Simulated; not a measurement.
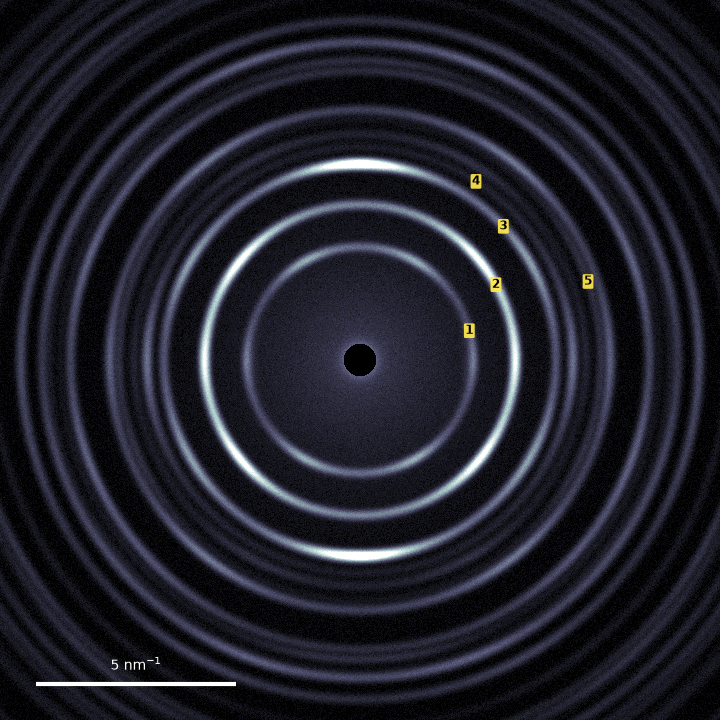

Simulated electron diffraction rings at 200 kV (λ = 0.0251 Å), scale in nm⁻¹ (radius = 1/d), for a sample with fibre texture (March–Dollase model, fibre axis vertical in the picture). Kinematic intensities with B = 0.5 Å² for all atoms, without multiple scattering; brightness goes as intensity to the power 0.5, clipped at the top, with counting noise. Reflections closer than the ring width show as one ring.

The sample is CmCoGe, space group P-6m2, a = 4.081 Å, b = 4.081 Å, c = 3.756 Å, α = 90.00°, β = 90.00°, γ = 120.00°. Basis of the simulation: coordinates from a relaxation at fixed volume with DFT PBEsol, scalar-relativistic, plane waves, PAW; the starting structure was generated, so it need not be a known form of this composition.

Question: Give radius, d-spacing and indices of the numbered rings.

Answer:
```csv
ring,radius,d (Å),hkl
1,2.83 nm⁻¹,3.53,100
2,3.88 nm⁻¹,2.57,101
3,4.90 nm⁻¹,2.04,110
4,5.32 nm⁻¹,1.878,002
5,6.03 nm⁻¹,1.659,102
```

Question: Which lattice planes lie preferentially normal to the fibre axis?

Answer: The (1 1 0) planes: ring 3 is concentrated at the top and bottom of the pattern (March parameter 0.35).

Timing: the PBEsol fixed-volume relaxation behind this (3 atoms in its input) took 32 s of wall time on 4 threads (processor not recorded). The program was a development build.
